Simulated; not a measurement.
**One crystal, many levels of theory: ZrSeS (1T monolayer)**

Wanted: a ladder of band gaps for ZrSeS (1T monolayer), from density functionals to G0W0.

Method: density functionals, hybrids and G0W0, plane waves, PAW.

### 1. Set-up

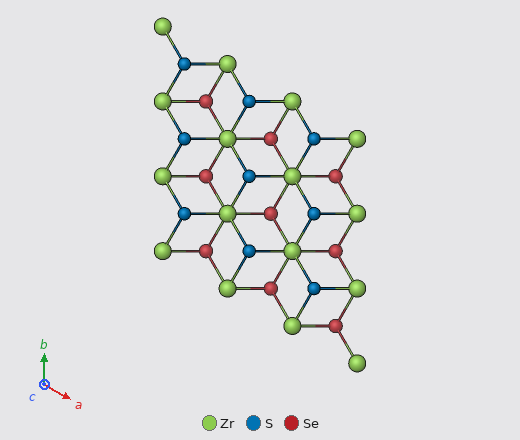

The cell as given, from above (zirconium green, sulfur blue, selenium red). 3×3×1 cells are drawn. Some periodic images of atoms are drawn too.

The cell holds 3 atoms: 1 Zr, 1 S and 1 Se. Cell: a = 3.659 Å, b = 3.659 Å, c = 29.300 Å, α = 90.0°, β = 90.0°, γ = 120.0°. Vacuum lies along c.

The structure was relaxed with PBEsol-D3(BJ). The runs that relaxed it are not among those shown. The Coulomb interaction is cut off across the vacuum.

The logs state that the PAW files were generated under PBE.

### 2. PBEsol on the 6×6×1 mesh

Levels along a band path and on the mesh show where this functional puts the band edges.

This step: DFT, PBEsol, plane waves, PAW; PAW set soft_1.

input.yaml reads:

```yaml
crystal:
  lattice:
    - [3.6593573383, 0.0, 0.0]
    - [-1.8296786691, 3.1690964165, 0.0]
    - [0.0, 0.0, 29.3]
  atoms:
    - { symbol: Zr, position: [0.0, 0.0, 0.5040605163] }
    - { symbol: S, position: [0.3333333333, 0.6666666667, 0.5518313678] }
    - { symbol: Se, position: [0.6666666667, 0.3333333333, 0.4481686322] }
  periodic: [true, true, false]
kpoints:
  mp_grid: { grid: [6, 6, 1] }
  band_path:
    path:
      - [0, 0, 0]
      - [0.5, 0, 0]
      - [0.3333333333333, 0.3333333333333, 0]
      - [0, 0, 0]
    npoints: 10
hamiltonian:
  xc: pbesol
  pseudopotentials: { kind: paw, paw: { folder: soft_1 }, xc_functional: pbe }
scf:
  occupations: { method: fermi_dirac, width: 0.02 }
  n_extra_bands: 5
output:
  eigenvalues: true
  write_density: true
  write_potential: true
  elf: true
  volumetric_format: npy
```

On the command line:

```sh
$ dft run input.yaml --threads 4 --pin off --max-ram 17510MiB --backend cpu --events-out ev --progress --plain --runs-dir out
```

Numbers of over 12 decimals in the logs are rounded to 6 here.

The log of the run:

```text
scf.n_extra_bands = 5 over 17 filled bands (N_el = 34.0): the run solves 22 bands
Engine: dft, aarch64-unknown-linux-gnu
Pseudopotentials: kind: paw
Pseudopotential: Zr, paw, valence charge 12, recommended cutoff 420 eV (normal), soft_1/Zr.paw
Pseudopotential: S, paw, valence charge 6, recommended cutoff 420 eV (normal), soft_1/S.paw
Pseudopotential: Se, paw, valence charge 16, recommended cutoff 420 eV (normal), soft_1/Se.paw
Functional definition: PBEsol
  exchange = pbesol_x
  correlation = pbesol_c
Crystal: 3 atoms, lattice volume = 339.788 Å³
Basis set: ecut = 420 eV, 6577 PW (Γ)
Bands: 22, of which v1, the nominal top of the filled ones, is band 17 counted from 1 (16 counted from 0)
Symmetry: 6 space group operations
Space group: P3m1 (ITA 156), of the structure as read, at distance tolerance 7.0e-5 Å
k-points: 7 of 36 (time reversal used)
Non-local potential: Zr, projectors of the file, l = 0: 3, l = 1: 2, l = 2: 2, l = 3: 1
Non-local potential: S, projectors of the file, l = 0: 2, l = 1: 2, l = 2: 1
Non-local potential: Se, projectors of the file, l = 0: 2, l = 1: 2, l = 2: 3, l = 3: 1
PAW form: soft (Blöchl's): semilocal exchange-correlation on the pseudo side does not see the compensation charge
PAW frozen core: Zr, regenerated for the run's functional, and the local potential with it (the file was generated under x = pbe(κ = 0.804, μ = 0.219515), c = pbe(β = 0.066725))
PAW frozen core: S, regenerated for the run's functional, and the local potential with it (the file was generated under x = pbe(κ = 0.804, μ = 0.219515), c = pbe(β = 0.066725))
PAW frozen core: Se, regenerated for the run's functional, and the local potential with it (the file was generated under x = pbe(κ = 0.804, μ = 0.219515), c = pbe(β = 0.066725))
PAW one-centre angular grid: Zr, 590 points (default); XC on 64 Gauss nodes
PAW one-centre angular grid: S, 110 points (default); XC on 64 Gauss nodes
PAW one-centre angular grid: Se, 590 points (default); XC on 64 Gauss nodes
Initial density: superposition of atomic densities (neutral atoms: chi_scale 0, normalization atom)
Initial wavefunctions: pseudopotential atomic-orbital guess
Functional: x = pbesol(κ = 0.804, μ = 0.123457), c = pbesol(β = 0.046)
SCF iter   1: F=—  HF=-10442.729491 eV  |F-HF|=—  |Δ(HF+E_count)|=         —  Δρ=1.95e-2  dr2=2.02e0  ethr=3.10e-3  ⟨swp⟩=16.0  Hψ=1303  notcnv=0
preconditioner: auto → none  [insulator: Δε(μ)=1.101 eV  Ē_g=8.746 eV  σ=0.020 eV  W_gap=1.00  n_scr=16 (ndim 8)  ℏωp=8.1 eV  f_vac=0.759  D(μ)=0.00/eV (n_scr^D=0)  ε∞_Penn≈1.8]
SCF iter   2: F=—  HF=-10442.135035 eV  |F-HF|=—  |Δ(HF+E_count)|=   5.94e-1  Δρ=8.69e-3  dr2=3.20e-1  ethr=3.10e-3  ⟨swp⟩=4.9  Hψ=464  notcnv=0  defer=6
SCF iter   3: F=—  HF=-10442.142024 eV  |F-HF|=—  |Δ(HF+E_count)|=   6.99e-3  Δρ=5.44e-3  dr2=4.62e-1  ethr=9.40e-4  ⟨swp⟩=4.3  Hψ=328  notcnv=0  defer=6
SCF iter   4: F=—  HF=-10442.094595 eV  |F-HF|=—  |Δ(HF+E_count)|=   4.74e-2  Δρ=3.30e-3  dr2=1.30e-1  ethr=9.40e-4  ⟨swp⟩=4.0  Hψ=291  notcnv=0  defer=5
SCF iter   5: F=—  HF=-10442.080686 eV  |F-HF|=—  |Δ(HF+E_count)|=   1.39e-2  Δρ=1.80e-3  dr2=2.18e-2  ethr=3.82e-4  ⟨swp⟩=3.3  Hψ=279  notcnv=0  defer=5
SCF iter   6: F=—  HF=-10442.078974 eV  |F-HF|=—  |Δ(HF+E_count)|=   1.71e-3  Δρ=1.14e-3  dr2=7.21e-3  ethr=6.40e-5  ⟨swp⟩=2.3  Hψ=233  notcnv=0  defer=5
SCF iter   7: F=—  HF=-10442.078321 eV  |F-HF|=—  |Δ(HF+E_count)|=   6.53e-4  Δρ=4.22e-4  dr2=1.09e-3  ethr=2.12e-5  ⟨swp⟩=2.0  Hψ=210  notcnv=0  defer=5
SCF iter   8: F=—  HF=-10442.078231 eV  |F-HF|=—  |Δ(HF+E_count)|=   9.03e-5  Δρ=8.70e-5  dr2=5.47e-5  ethr=3.21e-6  ⟨swp⟩=2.6  Hψ=219  notcnv=0  defer=5
SCF iter   9: F=—  HF=-10442.078219 eV  |F-HF|=—  |Δ(HF+E_count)|=   1.20e-5  Δρ=1.88e-5  dr2=2.49e-6  ethr=1.61e-7  ⟨swp⟩=3.4  Hψ=325  notcnv=0  defer=5
SCF iter  10: F=-10442.078218 eV  HF=-10442.078218 eV  |F-HF|=6.01e-8  |Δ(HF+E_count)|=   6.43e-7  Δρ=3.90e-6  dr2=8.02e-8  ethr=2.94e-10  ⟨swp⟩=12.3  Hψ=840  notcnv=0
SCF 1 converged in 10 iterations: F = -10442.078218 eV  dr2 = 8.02e-8
[...]
NSCF: frozen V_eff on 31 k-points
WARN: The output density's exchange-correlation potential varies sharply where the density is thin. Do not read a vacuum level from v_tot or v_xc, or from such a field of the output density. On a cell that repeats whose density bears no net charge and no dipole along the vacuum's axis use v_es (v_loc + v_h of the components); under efield.dipole_correction with no amplitude use v_es + v_field, which holds any externa [...]
SCF converged after 10 iterations
Free energy (F): -10442.078218 eV
Harris-Foulkes:  -10442.078218 eV  (|F-HF|=6.01e-8)
Internal energy: -10442.078218 eV  (E = F + TS)
E sigma→0 (E₀):  -10442.078218 eV
Entropy (-TS):   -0.000000 eV (-0.000 meV/atom)
Fermi energy:    -5.483091 eV
--- Per-component energies (eV) ---
  E_band       = -1003.073574
  E_kinetic    = 533.228186
  E_local      = -56538.229396  (includes V_loc(G=0)·N_el)
  E_nonlocal   = -243.685250
  E_hartree    = 27947.788412
  E_xc         = -327.027622
  E_vxc        = -356.196923  (∫ρ·V_xc dr)
  E_paw        = -5587.953793  (= ΣΔE_a)
  E_vpaw       = -293.756848  (= ΣTr[D̂ρ^β])
  E_aug_tail   = -0.000401  (compensation charges beyond the density's cutoff)
  E_ewald      = 23772.565524
  E_core_change = 1.236122  (= ΣΔE_core)
  E_smearing   = -0.000000  (= −TS)
  E_closure    = 0.000000  (closes the sum)
  Σ components = -10442.078218   (vs F -10442.078218, Δ=0.00e0)
--- Band table (eV; the first three rows and the last of 7) ---
  k-point 0: bands = [... 13 lower, -8.6721, -7.0630, -5.7193, -5.7193, -4.5540, -4.5540, -3.8141, -0.9292, ... 1 higher]
  k-point 1: bands = [... 13 lower, -8.5471, -7.4106, -6.5762, -6.3989, -4.5908, -3.7391, -3.3582, -1.7927, ... 1 higher]
  k-point 2: bands = [... 13 lower, -8.6226, -8.4787, -6.9867, -6.7913, -5.0547, -3.0426, -2.8174, -1.0183, ... 1 higher]
  k-point 6: bands = [... 13 lower, -9.2989, -8.1090, -7.8805, -7.8142, -3.7328, -3.2432, -3.0109, -1.0001, ... 1 higher]
```

The job ended after 6.8 s (4 threads of Arm Neoverse V1, shared host; peak memory 0.54 GiB).

Reading the cycles: dr2 is the Hartree energy of the density residual (eV), the measure of convergence; HF is the Harris–Foulkes estimate of the energy, which meets the free energy F at convergence.

This step gave:

```yaml
filled_bands: 17
gap: 0.4806 eV
valence_top_at: Γ
conduction_bottom_at: M
least_direct_gap: 1.165 eV
cell_height: 29.30 Å
thickness_between_outer_atoms: 3.037 Å
ionisation_potential_top_face: 5.697 eV
electron_affinity_top_face: 5.217 eV
```

Over mesh and path the gap is 0.481 eV, from k = Γ to k = (0.500, 0.000, 0.000). The least direct gap found is 1.165 eV, at k = Γ. The program's warnings for this run: xc potential rough in thin density.

### 3. PBEsol+SOC on the 6×6×1 mesh

This run has two-component orbitals with spin-orbit coupling.

This step: DFT, PBEsol with spin-orbit coupling, plane waves, PAW; PAW set soft_1.

input.yaml reads:

```yaml
crystal:
  lattice:
    - [3.6593573383, 0.0, 0.0]
    - [-1.8296786691, 3.1690964165, 0.0]
    - [0.0, 0.0, 29.3]
  atoms:
    - { symbol: Zr, position: [0.0, 0.0, 0.5040605163] }
    - { symbol: S, position: [0.3333333333, 0.6666666667, 0.5518313678] }
    - { symbol: Se, position: [0.6666666667, 0.3333333333, 0.4481686322] }
  periodic: [true, true, false]
kpoints:
  mp_grid: { grid: [6, 6, 1] }
  band_path:
    path: [[0.0, 0.0, 0.0], [0.5, 0.0, 0.0], [0.3333333333, 0.3333333333, 0.0]]
    npoints: 1
hamiltonian:
  xc: pbesol
  pseudopotentials: { kind: paw_fr, paw: { folder: soft_1 }, xc_functional: pbe }
scf:
  occupations: { method: fermi_dirac, width: 0.02 }
  n_extra_bands: 10
magnetization:
  noncollinear: true
  spin_orbit: true
output:
  eigenvalues: true
```

The log of the run:

```text
[...]
non-collinear run that drives no moment, with spin-orbit: no starting moment large enough to seed its density (crystal.atoms[].spin), no starting occupations that ask for one, no magnetisation constraint and no magnetic field, so the semilocal B_xc is pinned to zero
Crystal: 3 atoms, lattice volume = 339.788 Å³
Basis set: ecut = 420 eV, 6577 PW (Γ)
Bands: 44, of which v1, the nominal top of the filled ones, is band 34 counted from 1 (33 counted from 0)
Symmetry: 6 space group operations + 6 with time reversal
[...]
k-points: 7 of 36 (time reversal used)
Projection manifold: j_resolved (fully-relativistic pseudo-atomic orbitals)
[...]
SCF iter   1: F=—  HF=-10443.732423 eV  |F-HF|=—  |Δ(HF+E_count)|=         —  Δρ=1.95e-2  dr2=2.02e0  dr2_m=0.00e0 (ungated)  ethr=3.10e-3  |M|=0.00e0 ∫|m|=0.00e0 μB  |m|>n=0.0e0 m-floor=0.0e0 τ_xc=0.0e0  β_m=0.30  ⟨swp⟩=16.6  Hψ=2369  notcnv=0
[...]
SCF converged after 11 iterations
Magnetization: |M| = 0.0000 μB,  M = (+0.0000, +0.0000, +0.0000) μB
Absolute magnetization: 0.0000 μB (∫|m|)
  site 0: m = (+0.0000, +0.0000, +0.0000) μB, |m| = 0.0000 μB  (R = 1.05 Å)
  site 1: m = (+0.0000, +0.0000, +0.0000) μB, |m| = 0.0000 μB  (R = 1.05 Å)
  site 2: m = (+0.0000, +0.0000, +0.0000) μB, |m| = 0.0000 μB  (R = 1.10 Å)
Free energy (F): -10443.079608 eV
[...]
Internal energy: -10443.079604 eV  (E = F + TS)
E sigma→0 (E₀):  -10443.079606 eV
Entropy (-TS):   -0.000004 eV (-0.001 meV/atom)
Fermi energy:    -5.429986 eV
[...]
--- Band table (eV; the first three rows and the last of 7) ---
  k-point 0: bands = [... 30 lower, -5.8251, -5.8251, -5.6022, -5.6022, -4.5550, -4.5550, -4.5489, -4.5489, ... 6 higher]
  k-point 1: bands = [... 30 lower, -6.6871, -6.5237, -6.3800, -6.3445, -4.5907, -4.5859, -3.7408, -3.7367, ... 6 higher]
  k-point 2: bands = [... 30 lower, -7.0807, -6.9682, -6.7677, -6.7392, -5.0568, -5.0467, -3.0474, -3.0418, ... 6 higher]
  k-point 6: bands = [... 30 lower, -7.9473, -7.8652, -7.8032, -7.7614, -3.7355, -3.7276, -3.2764, -3.2025, ... 6 higher]
```

It took 17 s on 4 threads; peak memory 1.4 GiB; 65 s of CPU time.

Numbers from this step:

| Quantity | Value |
| --- | --- |
| gap | 0.3663 eV |
| valence top at | Γ |
| conduction bottom at | M |
| least direct gap | 1.047 eV |
| cell height | 29.30 Å |
| thickness between outer atoms | 3.037 Å |
| ionisation potential (top face) | 5.582 eV |
| electron affinity (top face) | 5.216 eV |

Over mesh and listed points the gap is 0.366 eV, from k = Γ to k = (0.500, 0.000, 0.000). The least direct gap found is 1.047 eV, at k = Γ. PBEsol+SOC against PBEsol: 0.366 − 0.481 = −0.115 eV, with the same mesh, set of files (read in its fully relativistic form for the spin-orbit run) and cutoff, and both edges at the same k points. The spin-orbit run sees mesh and listed points alone, so its gap is an upper bound: the coupling can move an edge off these points, the more so as this crystal has no centre of inversion, and the change over the zone, its sign included where it is small, is not known.

### 4. HSE06 on the 6×6×1 mesh

HSE06 mixes in a quarter of exact exchange at short range.

This step: DFT, HSE06, plane waves, PAW; PAW set soft_1.

input.yaml, the sections that differ from step 3:

```yaml
hamiltonian:
  xc: hse06
  pseudopotentials: { kind: paw, paw: { folder: soft_1 } }
scf:
  occupations: { method: fixed }
  n_extra_bands: 5
# crystal, kpoints, output: as in step 3
# magnetization: removed
```

The log of the run:

```text
[...]
davidson cushion auto → on  (no smearing: the cushion is to keep the highest requested band from converging to the state above it; pin scf.eigensolver.cushion to override)
Crystal: 3 atoms, lattice volume = 339.788 Å³
Basis set: ecut = 420 eV, 6577 PW (Γ)
Bands: 22, of which v1, the nominal top of the filled ones, is band 17 counted from 1 (16 counted from 0)
Symmetry: 6 space group operations
[...]
k-points: 7 of 36 (time reversal used)
[...]
k-point 0: bands = [... 13 lower, -9.5663, -7.7099, -6.2533, -6.2533, -4.2496, -4.2496, -3.4157, -0.6441, ... 1 higher]
  k-point 1: bands = [... 13 lower, -9.4406, -8.0467, -7.1951, -6.9354, -4.3054, -3.3966, -2.9580, -1.4677, ... 1 higher]
  k-point 2: bands = [... 13 lower, -9.4353, -9.3704, -7.6577, -7.4269, -4.8120, -2.5829, -2.3457, -0.6459, ... 1 higher]
  k-point 6: bands = [... 13 lower, -10.1679, -8.9316, -8.6363, -8.6114, -3.3178, -2.8315, -2.5503, -0.6348, ... 1 higher]
  the weakly bound empty levels are not read free of the cell's end (exact_exchange)
[key lines of the parts left out:]
Free energy (F): -10563.980364 eV
Fermi energy:    -6.253344 eV
```

It took 91 s on 4 threads; peak memory 4.8 GiB.

Numbers from this step:

```yaml
gap: 1.229 eV
valence_top_at: Γ
conduction_bottom_at: M
least_direct_gap: 2.004 eV
ionisation_potential_top_face: 6.214 eV
electron_affinity_top_face: 4.985 eV
exact_exchange_fraction: 0.25
```

Over mesh and listed points the gap is 1.229 eV, from k = Γ to k = (0.500, 0.000, 0.000). The least direct gap found is 2.004 eV, at k = Γ. HSE06 against PBEsol: 1.229 − 0.481 = +0.748 eV, with the same mesh, files and cutoff, and both edges at the same k points.

### 5. G0W0@PBEsol, 6×6×1 mesh, 501 empty bands, screening to 75 eV, PAW set soft_1 files

G0W0 replaces the xc potential by a self-energy built once from the orbitals of the start. Levels are corrected in the window of bands that the input names, at points of the mesh.

This step: G0W0 on PBEsol, plane waves, PAW; PAW set soft_1.

input.yaml reads:

```yaml
crystal:
  lattice:
    - [3.6593573383, 0.0, 0.0]
    - [-1.8296786691, 3.1690964165, 0.0]
    - [0.0, 0.0, 29.3]
  atoms:
    - { symbol: Zr, position: [0.0, 0.0, 0.5040605163] }
    - { symbol: S, position: [0.3333333333, 0.6666666667, 0.5518313678] }
    - { symbol: Se, position: [0.6666666667, 0.3333333333, 0.4481686322] }
  periodic: [true, true, false]
kpoints:
  mp_grid: { grid: [6, 6, 1] }
hamiltonian:
  xc: pbesol
  pseudopotentials: { kind: paw, paw: { folder: soft_1 }, xc_functional: pbe }
scf:
  occupations: { method: fixed }
  convergence: { dr2_threshold: 1.0e-10 }
gw:
  n_empty_bands: 501
  ecut_chi: 75.0
  qp_bands: [v2, c2]
  qp_kpoints: band_edges
  screening: { model: contour_deformation }
```

The log of the run:

```text
[...]
Crystal: 3 atoms, lattice volume = 339.788 Å³
Basis set: ecut = 420 eV, 6577 PW (Γ)
Bands: 21, of which v1, the nominal top of the filled ones, is band 17 counted from 1 (16 counted from 0)
Symmetry: 6 space group operations
[...]
k-points: 7 of 36 (time reversal used)
[...]
1    19     -3.7392   -11.1203    -4.8460   -16.6129  0.6663    -3.0569    -3.0925  root
[...]
6    16     -7.8805   -17.6052     2.3691   -14.9168  0.6382    -8.2070    -8.1997  root
     6    17     -7.8142   -17.5189     2.6790   -14.4179  0.6557    -8.2516    -8.2361  root
     6    18     -3.7328   -10.0263    -5.4153   -16.1336  0.6689    -2.9981    -3.0408  root
     6    19     -3.2432   -10.7293    -5.2285   -16.6177  0.6554    -2.5472    -2.5833  root
[key lines of the parts left out:]
SCF converged after 16 iterations
Free energy (F): -10442.078218 eV
Fermi energy:    -5.719306 eV
```

It took 7.5 min on 4 threads; peak memory 5.3 GiB.

This step gave:

| Quantity | Value |
| --- | --- |
| bands summed | 518 |
| plane waves in the screening matrix | 539 |
| G0W0 gap over the corrected points | 1.355 eV |
| k of the valence top | 0, 0, 0 |
| k of the conduction bottom | 0, -0.5, 0 |
| starting gap on the mesh | 0.4805 eV |
| Z at the valence top | 0.6918 |
| Z at the conduction bottom | 0.6904 |
| least direct G0W0 gap over the corrected points | 2.164 eV |

Over 6 of 7 irreducible mesh points the G0W0 gap is 1.355 eV, from k = Γ to k = (0.000, -0.500, 0.000). The PBEsol gap of this run on the mesh is 0.480 eV. The two states that bound the G0W0 gap lie that far apart at the start, so the correction of the gap is 1.355 − 0.480 = +0.875 eV.

[end of part 1 of 2]

[Paths, hosts, dates, memory and timing lines, banners, echoed tables and standing remarks are left out of the program output.]

[Logs are printed without paths, hosts, clocks, repeated set-up lines and the standing remarks that a program may print on its own settings, such as how far it seeks lower states.]

[Runs of the session that timed out or met a known fault of the program may be left out.]

[Cells called generated may have been cut or substituted from an entry of the Crystallography Open Database or the Materials Project.]

[Hosts, paths, dates, database ids (printed as entryN), source tags and the programs' standing remarks are cut or masked in the printed files.]
